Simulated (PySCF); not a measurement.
Run report: C₅H₉GeN, NMR shielding calculation

The run: NMR shielding calculation of C₅H₉GeN. Method and program: GIAO PBE0/pcSseg-1 NMR shielding, non-relativistic, gas phase (PySCF 2.14.0).

The geometry comes from this level: GFN2-xTB. It belongs to a series of runs on one base structure; here: PBE0/pcSseg-1; conv 1e-07. Figures and captions count atoms from 1; the log counts them from 0 in places.

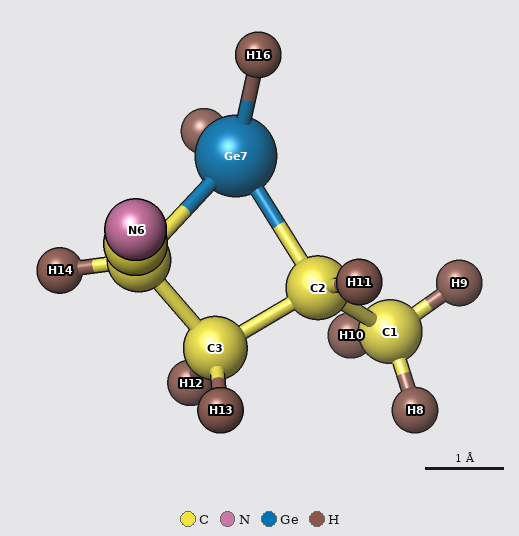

**Figure 1.** The structure as given in the input (ball-and-stick view, seen at a tilt; atoms are numbered from 1 in the order of the input). Sticks mark near contacts. Bond lengths as drawn: C–C 1.42 to 1.55 Å, C–Ge 2.01 to 2.02 Å, C–H 1.09 Å, C–N 1.15 Å and Ge–H 1.51 Å.

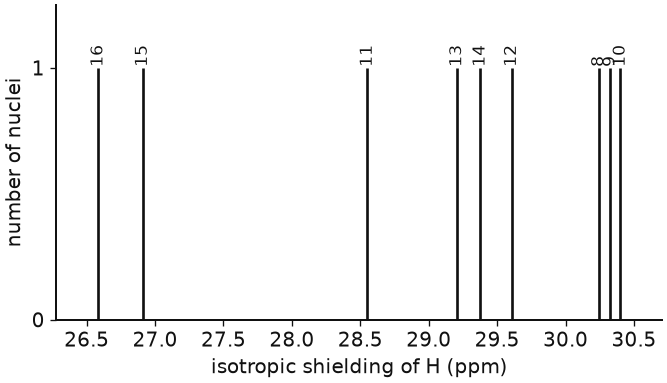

**Figure 2.** Isotropic shieldings of the hydrogen nuclei in this fixed geometry, labelled by atom number; shielding grows to the right, so chemical shift grows to the left. The least shielded is H16 (26.6 ppm), the most shielded H10 (30.4 ppm).

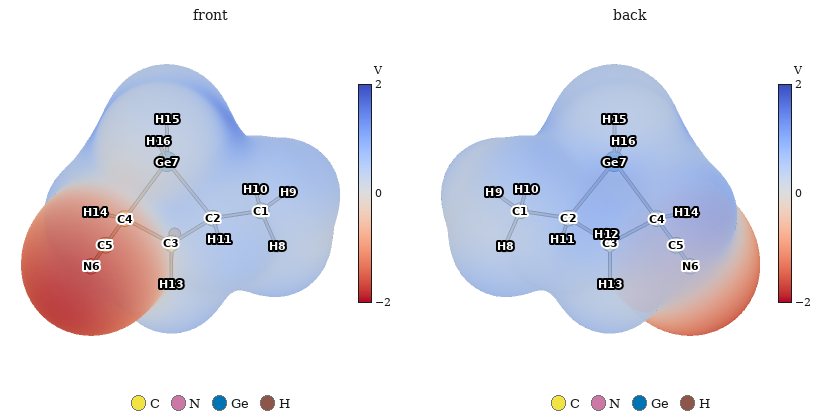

**Figure 3.** The molecular electrostatic potential painted on the density surface at 0.001 e/bohr³, seen at a tilt and from behind; red is negative and blue positive. A positive charge is drawn to the negative regions and a negative charge to the positive ones.

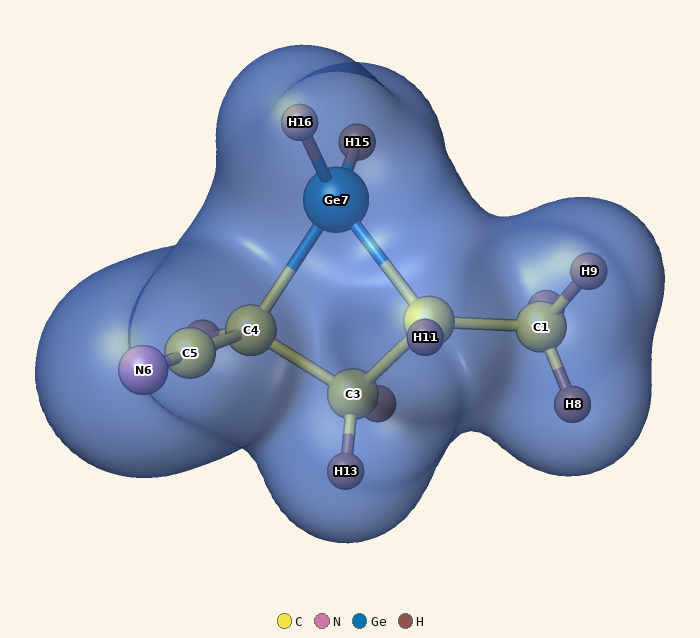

**Figure 4.** Isosurface of the total electron density at 0.05 e/Å³ (blue), seen face on. At this value the surface is in one piece. On the grid the lowest density along these lines, outside the cores, is 3.3 e/Å³ (C–N, 1.15 Å), 1.9 e/Å³ (C–C, 1.42 Å), 0.79 e/Å³ (C–Ge, 2.01 Å) and 1.9 e/Å³ (C–H, 1.09 Å).

These pictures come from the run below.

## Input
```
{"job": {"kind": "nmr", "xc": "PBE0", "basis": "pcSseg-1", "pop": false, "scf": {"conv": 1e-07}}, "charge": 0, "multiplicity": 1}
C      2.155328     0.235015     0.126401
C      0.698936     0.246437     0.545906
C     -0.068875    -1.064339     0.290084
C     -1.494262    -0.544630    -0.011653
C     -2.286529    -0.447098     1.167814
N     -2.900996    -0.341822     2.129306
Ge    -0.702608     1.256583    -0.482498
H      2.707222    -0.516457     0.690539
H      2.613888     1.205308     0.307142
H      2.248581     0.003169    -0.933902
H      0.619378     0.514216     1.602866
H      0.327878    -1.559250    -0.598166
H     -0.027355    -1.769422     1.121910
H     -2.033320    -1.121068    -0.764446
H     -0.477046     1.411841    -1.971468
H     -1.387821     2.500461     0.036239
```

The first line tells a small driver script what to run in PySCF; the rest is the geometry in Å.

Run as:
```bash
OMP_NUM_THREADS=1 python <driver script> task.json out
```

## Output
```
final grid: 128424 points
cycle   1  E = -2326.7427402877  dE =  1.564e-01  |g| = 9.722e-01  |ddm| = 3.762e+00
cycle   2  E = -2326.5821806093  dE =  1.606e-01  |g| = 1.270e+00  |ddm| = 1.550e+00
cycle   3  E = -2326.8194043595  dE = -2.372e-01  |g| = 3.682e-01  |ddm| = 1.167e+00
cycle   4  E = -2326.8464863266  dE = -2.708e-02  |g| = 9.539e-02  |ddm| = 2.867e-01
cycle   5  E = -2326.8480928791  dE = -1.607e-03  |g| = 2.133e-02  |ddm| = 8.799e-02
cycle   6  E = -2326.8482100684  dE = -1.172e-04  |g| = 4.879e-03  |ddm| = 2.324e-02
cycle   7  E = -2326.8482148845  dE = -4.816e-06  |g| = 1.186e-03  |ddm| = 5.719e-03
cycle   8  E = -2326.8482152332  dE = -3.487e-07  |g| = 2.274e-04  |ddm| = 1.496e-03
cycle   9  E = -2326.8482152437  dE = -1.048e-08  |g| = 8.352e-05  |ddm| = 2.388e-04
converged SCF energy = -2326.8482152437

GIAO shielding tensors (ppm)
atom      isotropic    diamagn.    paramagn.     s11        s22        s33       span
  0 C      164.750     244.040     -79.291    151.193    156.992    186.064     34.871
  1 C      150.591     249.878     -99.287    115.483    165.144    171.146     55.663
  2 C      147.295     248.467    -101.172    127.692    145.865    168.328     40.636
  3 C      173.515     253.594     -80.079    161.873    172.481    186.191     24.318
  4 C       58.790     259.498    -200.708    -63.960    -53.246    293.576    357.536
  5 N      -29.788     340.506    -370.293   -201.189   -164.371    276.197    477.387
  6 Ge    1422.079    2756.362   -1334.284   1340.948   1400.785   1524.503    183.555
  7 H       30.243      28.365       1.878     25.508     27.545     37.676     12.169
  8 H       30.326      28.339       1.987     25.650     27.659     37.670     12.020
  9 H       30.400      29.520       0.880     25.989     29.638     35.574      9.585
 10 H       28.552      32.047      -3.495     24.946     29.007     31.702      6.756
 11 H       29.605      32.097      -2.492     26.186     28.855     33.774      7.588
 12 H       29.206      31.038      -1.833     24.952     27.261     35.404     10.451
 13 H       29.376      29.553      -0.177     23.892     27.677     36.560     12.668
 14 H       26.909      29.405      -2.496     21.526     21.956     37.243     15.717
 15 H       26.584      29.196      -2.613     20.557     21.406     37.789     17.232
```

## Key numbers

- outcome: converged
- total energy: −2326.848215 hartree
- HOMO: −7.91 eV
- LUMO: −0.34 eV
- dipole moment: 4.49 D
- isotropic shielding, C: 58.8 to 173.5 ppm
- isotropic shielding, N: −29.8 ppm
- isotropic shielding, Ge: 1422.1 ppm
- isotropic shielding, H: 26.6 to 30.4 ppm
- hardware: 1 CPU thread, shared host
- wall time: 34 s
- peak memory: 0.91 GiB

Settings chosen away from the usual ones: PBE0/pcSseg-1; conv 1e-07. Spin–orbit coupling is left out, which matters for the heavy atoms.

Hardware: one thread of Intel Xeon Platinum 8488C. The machine was shared with other jobs.
